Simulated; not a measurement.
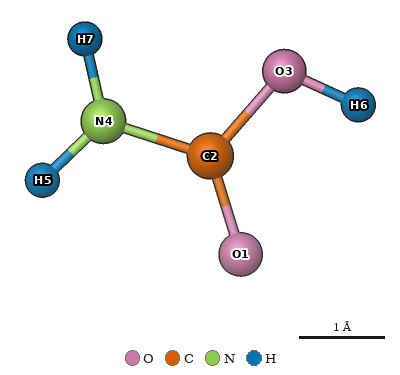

This is the input geometry for a relaxation of CH$_{3}$NO$_{2}$. A ball-and-stick model, seen face on.

It is one of the separated products of a reaction.

The calculation used RKS PBE0-D4/def2-TZVP.

The input:
```yaml
crystal:
  periodic: [false, false, false]
  atoms:
    - {symbol: O, position_ang: [-0.647841, 0.203975, -1.036307]}
    - {symbol: C, position_ang: [-0.432038, -0.377735, 0.019323]}
    - {symbol: O, position_ang: [-1.223580, -1.361700, 0.458626]}
    - {symbol: N, position_ang: [0.584303, -0.119309, 0.844778]}
    - {symbol: H, position_ang: [1.228510, 0.611715, 0.584011]}
    - {symbol: H, position_ang: [-1.918653, -1.468722, -0.202372]}
    - {symbol: H, position_ang: [0.698393, -0.637888, 1.695098]}
basis:
  gaussian: {orbitals: def2-TZVP}
hamiltonian: {xc: pbe0, dispersion: d4}
relax: {f_tol: 0.005, max_steps: 200}
```

Q: Predict the outcome.

A: C2 moves most after the best rigid fit: 0.027 Å. Largest moves by element: C 0.027 Å, H 0.019 Å, O 0.009 Å, N 0.004 Å. Among the contacts that change: O1–C2 1.224 → 1.206 Å, C2–O3 1.337 → 1.352 Å, C2–N4 1.335 → 1.349 Å, N4–H5 1.009 → 1.002 Å. Bond angles that change, for instance: O3–C2–N4 113.0° → 110.8°. The energy falls by 2.51 kJ/mol in 6 geometry steps. Largest force component: 1.8 eV/Å at the start, 0.00045 eV/Å at the end.

Final geometry:

```xyz
7

O    -0.6478    0.2088   -1.0430
C    -0.4378   -0.3658   -0.0040
O    -1.2190   -1.3637    0.4667
N     0.5835   -0.1177    0.8416
H     1.2343    0.6045    0.6008
H    -1.9169   -1.4767   -0.1893
H     0.6928   -0.6391    1.6903
```

Run time: the PBE0-D4/def2-TZVP relaxation behind this (7 atoms in its input) needed 7.5 s (wall time) on 4 threads (processor not recorded). The program was a development build.
